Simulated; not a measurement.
**CH$_{3}$GaO···CH$_{4}$: density, localisation and related maps**

```xyz
11

Ga   -1.2509   -1.0377    2.3085
C     1.9033   -0.2166   -0.5559
O    -1.5097    0.5633    0.6868
C    -1.3391    0.7730   -0.4899
H     1.3439   -0.5232    0.3294
H    -2.9236   -0.9680    2.3671
H     1.8297    0.8636   -0.6866
H     1.5113   -0.7227   -1.4389
H     2.9507   -0.4875   -0.4274
H    -1.2638   -0.0465   -1.2215
H    -1.2518    1.8023   -0.8714
```

The product side of a reaction path; geometry: PBE0-D4/def2-TZVP.

All numbers below come from RKS PBE0-D4/def2-TZVPP.

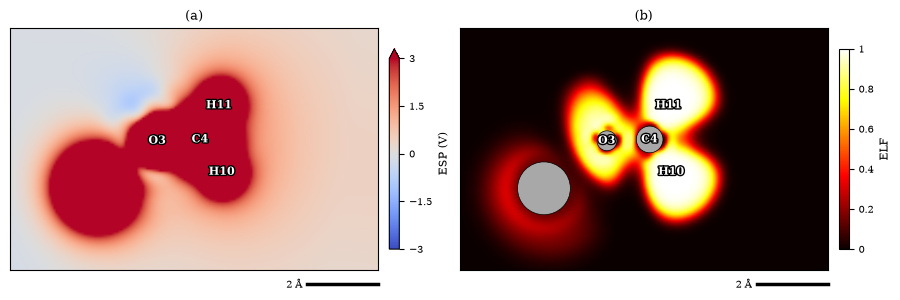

Figure 1. (a) molecular electrostatic potential; (b) electron localisation function on the plane of atoms O3, C4 and H10. Grey discs cover the atomic cores in the ELF map.

Interpret the plot.

Answer. The plane passes through O, C and H nuclei.
C–O (1.21 Å): the ELF peaks at about 0.85 between the atoms (a multiple bond).
C–H (1.10 Å): the ELF climbs to about 1 towards the hydrogen, as it does in any bond to H (a covalent bond by its length).
Outside the dense part of the complex the potential is most negative (−0.9 V) near O3.

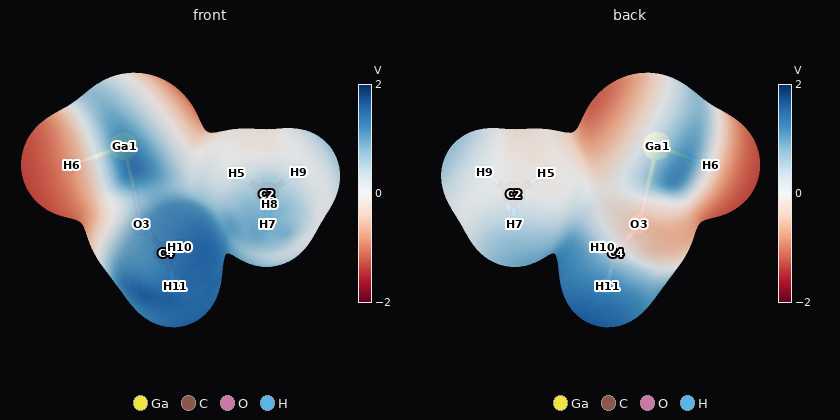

Figure 2. The molecular electrostatic potential painted on the density surface at 0.002 e/bohr³, seen from the front and from behind; the colour scale runs from red (negative) to blue (positive).

Describe the electrostatic potential map.

Answer. The most negative region (about −1.3 V) lies over H6, the most positive (about +1.6 V) over C4, H10 and H11.

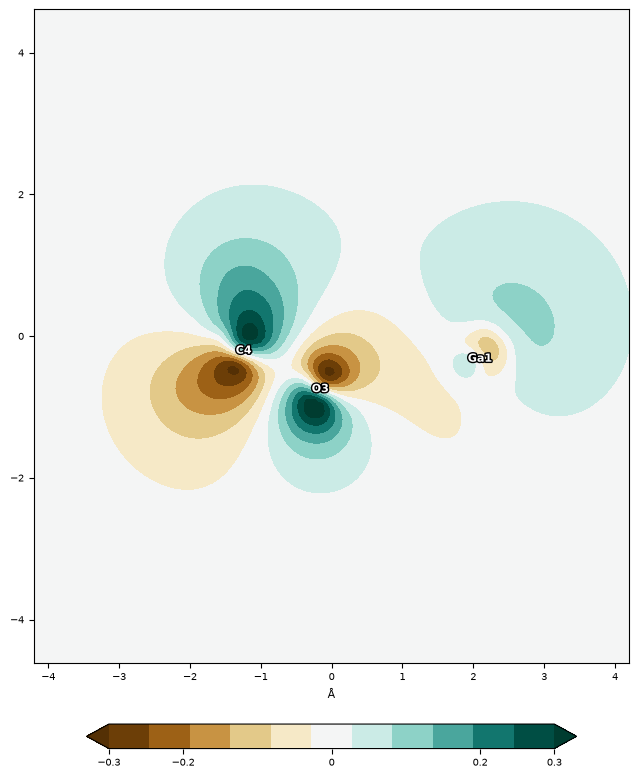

Figure 3. One frontier orbital on the plane of atoms Ga1, O3 and C4 (values in Å⁻³ᐟ²; the overall sign is arbitrary).

Which orbital is it: HOMO or LUMO?

Answer. The LUMO, at −2.09 eV. By Hirshfeld shares it lies mainly on C4 (about 50 %), O3 (about 30 %), H11 (about 5 %) and H10 (about 5 %); π-antibonding (π*) across C4–O3.

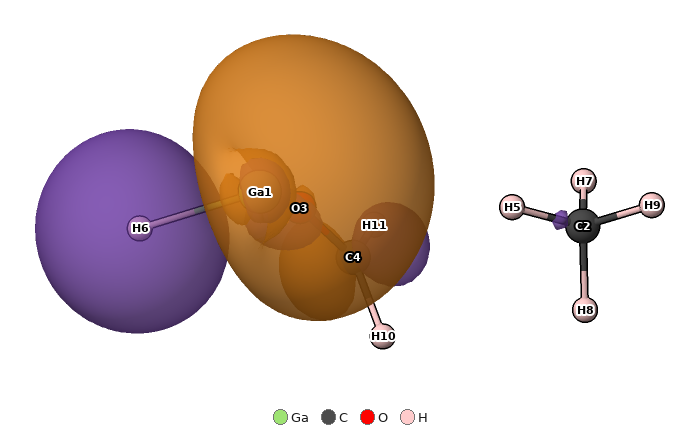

Figure 4. The HOMO at ±0.08 Å⁻³ᐟ² (orange and purple are the two phases), seen from one side.

Where does this orbital lie, and at what energy?

Answer. It lies mainly on Ga1 (about 65 %) and H6 (about 25 %). Its energy is −5.24 eV.

Timing: a run of the PBE0-D4/def2-TZVPP calculation behind this (11 atoms in its input) took 2.2 s on 4 threads of Intel Xeon Platinum 8375C. The command was `dft run in.yaml --threads 4 --pin off --events-out ev --progress --plain --max-ram 9574MiB`. The host was shared, so the time is rough. The program was a development build.
